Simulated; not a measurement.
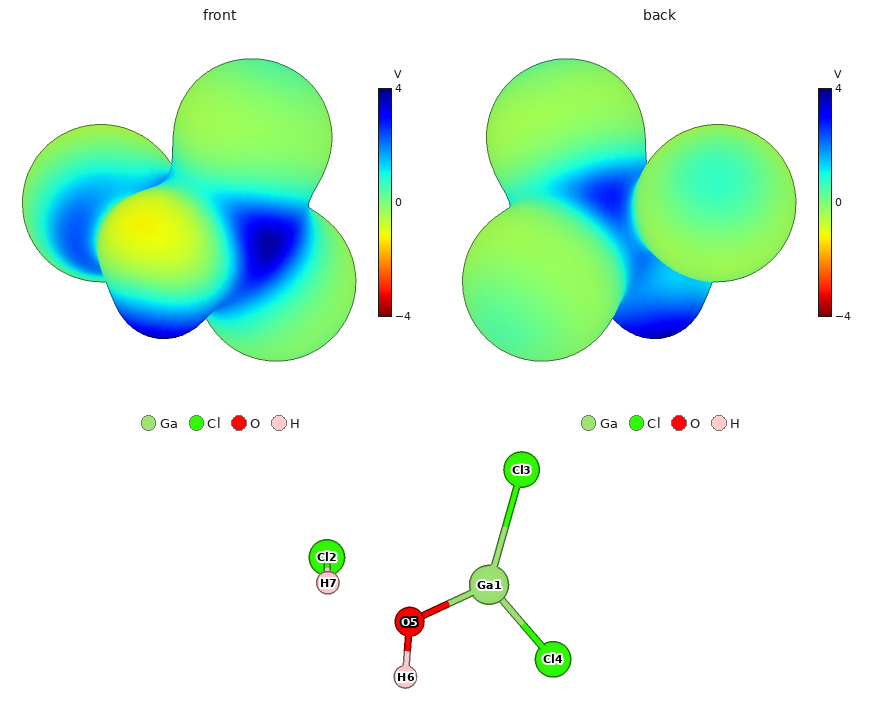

Cl₂GaHO···HCl. The molecular electrostatic potential painted on the density surface at 0.004 e/bohr³, seen from the front and from behind; red is negative and blue positive. The bare structure is drawn below in the same view.

Not at a stationary point (largest force 1.0 eV/Å).

Theory: RKS PBE-D4/def2-SVP.

Input

```
crystal:
  periodic: [false, false, false]
  atoms:
    - { symbol: Ga, position_ang: [0.0, 0.0, 0.0] }
    - { symbol: Cl, position_ang: [0.0, 0.0, 2.59] }
    - { symbol: Cl, position_ang: [1.9398, 0.0, -1.12] }
    - { symbol: Cl, position_ang: [-1.9398, 0.0, -1.12] }
    - { symbol: O, position_ang: [0.0874, -1.9815, 0.659] }
    - { symbol: H, position_ang: [-0.4591, -2.5661, 0.0429] }
    - { symbol: H, position_ang: [0.0624, -1.4154, 1.8346] }
basis:
  gaussian: { orbitals: def2-SVP }
hamiltonian:
  xc: pbe
  dispersion: d4
relax:
  f_tol: 0.15
  max_steps: 25
  restrain:
    - { distance: [0, 4], at: 1.79, k: 30.0 }
    - { distance: [6, 1], at: 1.37, k: 30.0 }
    - { distance: [0, 1], at: 3.44, k: 30.0 }
    - { distance: [6, 4], at: 2.21, k: 30.0 }
output:
  orbitals: {}
```

Command:

```sh
dft run input.yaml --threads 4 --pin off --max-ram 5120MiB --backend cpu --events-out ev --progress --plain --runs-dir out
```

The fields are those of the run's last geometry, not of the input's.

> Which sites attract a positive test charge, and which a negative one?

A positive charge is drawn to the negative regions and a negative charge to the positive ones. The most negative region (about −1.1 V) lies over O5, the most positive (about +3.6 V) over Ga1 and H6. Cl2 shows a σ-hole: about +0.7 V at the tip opposite its bond, against about −0.3 V on its flanks. Cl3 shows a σ-hole: about +0.3 V at the tip opposite its bond, against about −0.3 V on its flanks. Cl4 shows a σ-hole: about +0.4 V at the tip opposite its bond, against about −0.2 V on its flanks. O5 is a likely acceptor of a hydrogen bond.

The PBE-D4/def2-SVP relaxation behind this (7 atoms in its input) needed 11 s of wall time on 4 threads of Arm Neoverse V2, with a peak memory of 0.17 GiB. The host was shared, and the program was a development build.
